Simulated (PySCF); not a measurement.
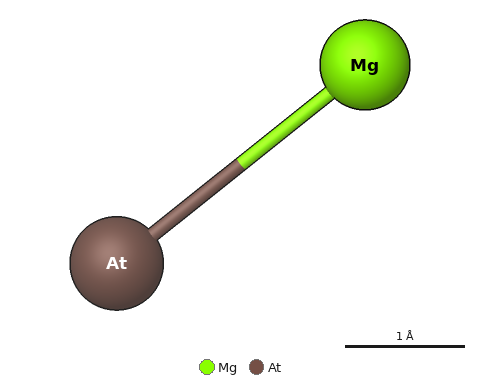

A diatomic species, drawn at its B97-3/def2-SVPD (UKS) bond length. The species is neutral and a spin doublet. Singly occupied orbitals: σ↑. Program: PySCF 2.14.0; Mg def2-SVPD, At def2-SVPD with ECP60; scalar-relativistic core potentials.

Give the equilibrium distance, the harmonic wavenumber and the dissociation energy to ground-configuration atoms with B97-3/def2-SVPD (UKS); HF/def2-SVPD (UHF); HSE06/def2-SVPD (UKS); LDA/def2-SVPD (UKS); M06/def2-SVPD (UKS); MP2/def2-SVPD (UHF); PBE0/def2-SVPD (UKS); SCS-MP2/def2-SVPD (UHF).

The species is MgAt.

```tsv
level	r_e (Å)	ω_e (cm⁻¹)	D_e (eV)
B97-3/def2-SVPD (UKS)	2.725	266	1.81
HF/def2-SVPD (UHF)	2.721	280	1.68
HSE06/def2-SVPD (UKS)	2.714	273	2.05
LDA/def2-SVPD (UKS)	2.689	277	2.36
M06/def2-SVPD (UKS)	2.743	248	1.72
MP2/def2-SVPD (UHF)	2.724	281	2.07
PBE0/def2-SVPD (UKS)	2.707	276	2.04
SCS-MP2/def2-SVPD (UHF)	2.728	279	1.87
```
